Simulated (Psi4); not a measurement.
## Run report: CH3PSi, single-point calculation

The run: single-point calculation of CH3PSi, SMILES [SiH3]C#P. Method and program: MP4(SDQ)/pcseg-0, RHF, DKH3 (Psi4 1.11).

The geometry comes from this level: GFN2-xTB.

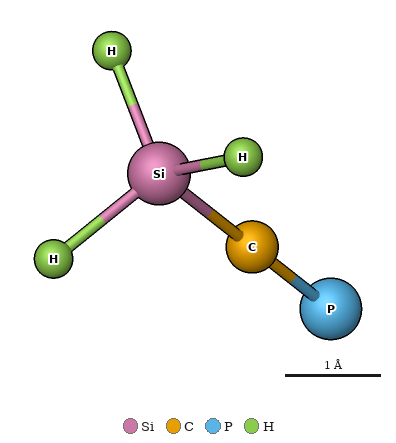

The input geometry (ball-and-stick view, seen at a tilt).

Results in brief:

```csv
quantity,value
outcome,converged
total energy,−669.842074 hartree
SCF energy,−669.572745 hartree
MP2 energy,−669.826623 hartree
correlation energy,−0.269328 hartree
basis functions,41
HOMO of the SCF reference,−10.35 eV
LUMO of the SCF reference,1.92 eV
hardware,"1 thread of AMD EPYC (Zen 3), 24 GiB of memory available, shared host"
wall time,2.9 s
peak memory,0.2 GiB
```

Input file (run.py):
```python
import psi4

psi4.set_memory('1600 MB')
psi4.set_num_threads(1)
psi4.set_output_file('psi4.out', False)

mol = psi4.geometry("""
Si    -0.390150     0.455330    -0.249090
C      0.719980    -0.840150     0.459520
P      1.658490    -1.935110     1.057730
H     -1.575110    -0.211890    -0.794360
H      0.346350     1.156750    -1.303760
H     -0.759570     1.375070     0.829960
""")

options = {'basis': 'pcseg-0', 'reference': 'rhf', 'scf_type': 'direct', 'relativistic': 'dkh', 'dkh_order': 3}
psi4.set_options(options)

result = psi4.energy("mp4(sdq)", molecule=mol)
print('E =', round(result, 9))
```

Run as:
```bash
python run.py
```

The program's output:
```
Psi4 1.11 release

Relativistic analytic gradients are not implemented yet, re-routing to finite differences.

   => Loading Basis Set <=

    Name: PCSEG-0
    Role: ORBITAL
    Keyword: BASIS

         ---------------------------------------------------------
                                   SCF
                              RHF Reference
                        1 Threads,   1525 MiB Core
         ---------------------------------------------------------

  ==> Geometry <==

    Molecular point group: c1
    Full point group: C1

    Geometry (in Angstrom), charge = 0, multiplicity = 1:

       Center              X                  Y                   Z               Mass
    ------------   -----------------  -----------------  -----------------  -----------------
         SI          -1.026728307781     1.198057141461    -0.655032558614    27.976926534650
         C            0.083401692219    -0.097422858539     0.053577441386    12.000000000000
         P            1.021911692219    -1.192382858539     0.651787441386    30.973761998420
         H           -2.211688307781     0.530837141461    -1.200302558614     1.007825032230
         H           -0.290228307781     1.899477141461    -1.709702558614     1.007825032230
         H           -1.396148307781     2.117797141461     0.424017441386     1.007825032230

  Running in c1 symmetry.

  Rotational constants: A =      2.87235  B =      0.08943  C =      0.08943 [cm^-1]
  Rotational constants: A =  86110.74165  B =   2681.19117  C =   2681.16869 [MHz]
  Nuclear repulsion =  112.336026326157139

  Charge       = 0
  Multiplicity = 1
  Electrons    = 38
  Nalpha       = 19
  Nbeta        = 19

  ==> Algorithm <==

  SCF Algorithm Type is DIRECT.
  DIIS enabled.
  MOM disabled.
  Fractional occupation disabled.
  Guess Type is SAD.
  Energy threshold   = 1.00e-08
  Density threshold  = 1.00e-08
  Integral threshold = 1.00e-12

  ==> Primary Basis <==

  Basis Set: PCSEG-0
    Blend: PCSEG-0
    Number of shells: 25
    Number of basis functions: 41
    Number of Cartesian functions: 41
    Spherical Harmonics?: true
    Max angular momentum: 1

   => Loading Basis Set <=

    Name: (PCSEG-0 AUX)
    Role: JKFIT
    Keyword: DF_BASIS_SCF

   => Loading Basis Set <=

    Name: (PCSEG-0 AUX)
    Role: DECON
    Keyword: BASIS_RELATIVISTIC

  Starting with a DF guess...

  ==> Integral Setup <==

  DFHelper Memory: AOs need 0.006 GiB; user supplied 1.118 GiB.
  SCF_SUBTYPE=INCORE selected. In-core MEM_DF algorithm will be used.
  Using in-core AOs.

  ==> MemDFJK: Density-Fitted J/K Matrices <==

    J tasked:                   Yes
    K tasked:                   Yes
    wK tasked:                   No
    Memory [MiB]:              1144
    Algorithm:                 Core
    Schwarz Cutoff:           1E-12
    Mask sparsity (%):       4.5211
    Fitting Condition:        1E-10

   => Auxiliary Basis Set <=

  Basis Set: (PCSEG-0 AUX)
    Blend: DEF2-UNIVERSAL-JKFIT
    Number of shells: 119
    Number of basis functions: 385
    Number of Cartesian functions: 459
    Spherical Harmonics?: true
    Max angular momentum: 4

    Computing 3-order Douglas-Kroll-Hess integrals.
    Adding Douglas-Kroll-Hess corrections to the potential integrals.
  Minimum eigenvalue in the overlap matrix is 1.1117844502E-02.
  Reciprocal condition number of the overlap matrix is 2.7691357889E-03.
    Using symmetric orthogonalization.

  ==> Pre-Iterations <==

  SCF Guess: Superposition of Atomic Densities via on-the-fly atomic UHF (no occupation information).

   -------------------------
    Irrep   Nso     Nmo
   -------------------------
     A         41      41
   -------------------------
    Total      41      41
   -------------------------

  ==> Iterations <==

                           Total Energy        Delta E     RMS |[F,P]|

   @DF-RHF iter SAD:  -668.82778066402398   -6.68828e+02   0.00000e+00
   @DF-RHF iter   1:  -669.53867449738289   -7.10894e-01   4.86178e-03 DIIS/ADIIS
   @DF-RHF iter   2:  -669.55532401262167   -1.66495e-02   4.09788e-03 DIIS/ADIIS
   @DF-RHF iter   3:  -669.57116043569999   -1.58364e-02   8.88270e-04 DIIS/ADIIS
   @DF-RHF iter   4:  -669.57255157244902   -1.39114e-03   2.25633e-04 DIIS/ADIIS
   @DF-RHF iter   5:  -669.57263701191300   -8.54395e-05   5.29625e-05 DIIS
   @DF-RHF iter   6:  -669.57264161528894   -4.60338e-06   1.22154e-05 DIIS
   @DF-RHF iter   7:  -669.57264189519606   -2.79907e-07   2.91917e-06 DIIS
   @DF-RHF iter   8:  -669.57264191356057   -1.83645e-08   5.87662e-07 DIIS
   @DF-RHF iter   9:  -669.57264191417721   -6.16637e-10   5.82343e-08 DIIS
   @DF-RHF iter  10:  -669.57264191418449   -7.27596e-12   1.15027e-08 DIIS
   @DF-RHF iter  11:  -669.57264191418506   -5.68434e-13   1.79080e-09 DIIS

  DF guess converged.

  ==> DirectJK: Integral-Direct J/K Matrices <==

    J tasked:                  Yes
    K tasked:                  Yes
    wK tasked:                  No
    Integrals threads:           1
    Screening Type:           CSAM
    Screening Cutoff:        1E-12
    Incremental Fock:           No

   @RHF iter  12:  -669.57274536817476   -6.69573e+02   1.91090e-06 DIIS
   @RHF iter  13:  -669.57274537519811   -7.02335e-09   6.65186e-07 DIIS
   @RHF iter  14:  -669.57274537549631   -2.98201e-10   6.22407e-07 DIIS
   @RHF iter  15:  -669.57274537589615   -3.99837e-10   3.27553e-08 DIIS
   @RHF iter  16:  -669.57274537589842   -2.27374e-12   8.25888e-09 DIIS
  Energy and wave function converged.

  ==> Post-Iterations <==

    Orbital Energies [Eh]
    ---------------------

    Doubly Occupied:

       1A    -80.116977     2A    -68.919496     3A    -11.281338
       4A     -7.467689     5A     -6.126311     6A     -5.419842
       7A     -5.416642     8A     -5.416642     9A     -4.288519
      10A     -4.288518    11A     -4.288518    12A     -0.974390
      13A     -0.785248    14A     -0.600244    15A     -0.510994
      16A     -0.510930    17A     -0.467472    18A     -0.380464
      19A     -0.380454

    Virtual:

      20A      0.070701    21A      0.070707    22A      0.166784
      23A      0.227859    24A      0.227973    25A      0.254748
      26A      0.308676    27A      0.367975    28A      0.479713
      29A      0.704223    30A      0.704237    31A      0.732692
      32A      0.941176    33A      0.961358    34A      0.961361
      35A      0.995202    36A      1.031228    37A      1.031289
      38A      1.123024    39A      1.123075    40A      1.169510
      41A      1.507025

    Final Occupation by Irrep:
              A
    DOCC [    19 ]
    NA   [    19 ]
    NB   [    19 ]

  @RHF Final Energy:  -669.57274537589842

   => Energetics <=

    Nuclear Repulsion Energy =            112.3360263261571390
    One-Electron Energy =               -1148.5361692800493074
    Two-Electron Energy =                 366.6273975779939747
    Total Energy =                       -669.5727453758983074

Computation Completed

Properties will be evaluated at   0.000000,   0.000000,   0.000000 [a0]

Properties computed using the SCF density matrix

 Multipole Moments:

 ------------------------------------------------------------------------------------
     Multipole            Electronic (a.u.)      Nuclear  (a.u.)        Total (a.u.)
 ------------------------------------------------------------------------------------

 L = 1.  Multiply by 2.5417464519 to convert [e a0] to [Debye]
 Dipole X            :          4.4256957           -4.6169329           -0.1912373
 Dipole Y            :         -5.1633848            5.3869126            0.2235278
 Dipole Z            :          2.8214817           -2.9445093           -0.1230276
 Magnitude           :                                                    0.3188607

 ------------------------------------------------------------------------------------

	total time  =          1 seconds =       0.02 minutes
   => Loading Basis Set <=

    Name: (PCSEG-0 AUX)
    Role: DECON
    Keyword: BASIS_RELATIVISTIC

 MINTS: Wrapper to libmints.

   Calculation information:
      Number of threads:                 1
      Number of atoms:                   6
      Number of AO shells:              25
      Number of SO shells:              25
      Number of primitives:             48
      Number of atomic orbitals:        41
      Number of basis functions:        41

      Number of irreps:                  1
      Integral cutoff                 1.00e-12
      Number of functions per irrep: [  41 ]

 OEINTS: Overlap, kinetic, potential, dipole, and quadrupole integrals
         stored in file 35.

      Computing two-electron integrals...done
      Computed 324054 non-zero two-electron integrals.
        Stored in file 33.

   => Loading Basis Set <=

    Name: (PCSEG-0 AUX)
    Role: DECON
    Keyword: BASIS_RELATIVISTIC

        ==> Transform all two-electron integrals <==

	Presorting SO-basis two-electron integrals.
	Sorting File: SO Ints (nn|nn) nbuckets = 1
	Constructing frozen core operators
	Starting first half-transformation.
	Sorting half-transformed integrals.
	First half integral transformation complete.
	Starting second half-transformation.
	Two-electron integral transformation complete.

	total time  =          0 seconds =       0.00 minutes

        **********************************************************
        *                                                        *
        *                   CCSD Integral Sort                   *
        *                                                        *
        **********************************************************

        CC integral sort will use                      4.63 mb

        Number of (ab|cd) temporary files:                2
        Number of (ab|ci) temporary files:                3
        Starting temporary file number:                 270

        Initial sort........done.

        Sort (IJ|KL)........done.
        Sort (IJ|KA) 1/2....done.
        Sort (IJ|KA) 2/2....done.
        Sort (IA|JB)........done.
        Sort (IJ|AB)........done.
        Sort (IA|BC) 1/3....done.
        Sort (IA|BC) 2/3....done.
        Sort (IA|BC) 3/3....done.
        Sort (AB|CD) 1/2....done.
        Sort (AB|CD) 2/2....done.

	total time  =          0 seconds =       0.00 minutes

        *****************************************************
        *                                                   *
        *                        MP4                        *
        *                                                   *
        *****************************************************

  ==> Input parameters <==

        Freeze core orbitals?                  no
        Use frozen natural orbitals?           no
        r_convergence:                  1.000e-07
        e_convergence:                  1.000e-06
        Number of DIIS vectors:                 8
        Number of frozen core orbitals:         0
        Number of active occupied orbitals:    19
        Number of active virtual orbitals:     22
        Number of frozen virtual orbitals:      0

  ==> Memory <==

        available memory =                           1525.88 mb
        minimum memory requirements for QCISD =         4.02 mb

  ==> Define tiling <==

        v(ab,cd) diagrams will be evaluated in   1 blocks.
        v(ab,ci) diagrams will be evaluated in   1 blocks over ov2.
        v(ab,ci) diagrams will be evaluated in   1 blocks over ov.

  Allocate cpu memory (     5.56 mb).....done.
  Initialize cpu memory..................done.

  ==> MP4(SDQ) <==

        1st-order doubles amplitudes...............done.
        MP2 energy.................................done.
        MP3 energy.................................done.
        2nd-order singles and doubles amplitudes...done.
        MP4(SD)....................................done.
        MP4(Q).....................................done.

        OS MP2 correlation energy:            -0.193371687358
        SS MP2 correlation energy:            -0.060505454328
        MP2 correlation energy:               -0.253877141686
      * MP2 total energy:                   -669.826622517585

        OS MP2.5 correlation energy:          -0.198687601837
        SS MP2.5 correlation energy:          -0.054709827294
        MP2.5 correlation energy:             -0.253397429131
      * MP2.5 total energy:                 -669.826142805030

        OS MP3 correlation energy:            -0.204003516316
        SS MP3 correlation energy:            -0.048914200261
        MP3 correlation energy:               -0.252917716576
      * MP3 total energy:                   -669.825663092475

        OS MP4(SDQ) correlation energy:       -0.218746589355
        SS MP4(SDQ) correlation energy:       -0.048117026596
        MP4(SDQ) correlation energy:          -0.269328367462
      * MP4(SDQ) total energy:              -669.842073743361

	total time  =          0 seconds =       0.00 minutes
```

Standard output:
```
E = -669.842073743
```

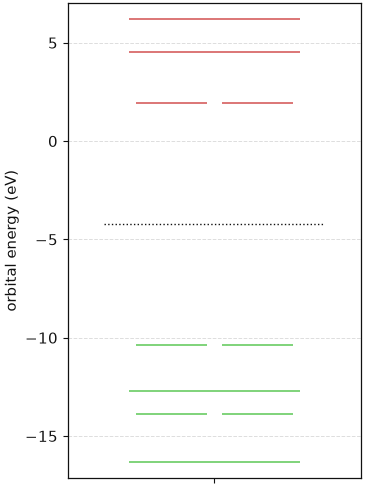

Orbital energies near the frontier (SCF reference); the dotted line parts filled from empty levels, and levels within 0.02 eV of each other stand side by side. Highest filled −10.35 eV, lowest empty 1.92 eV, 12.27 eV apart.
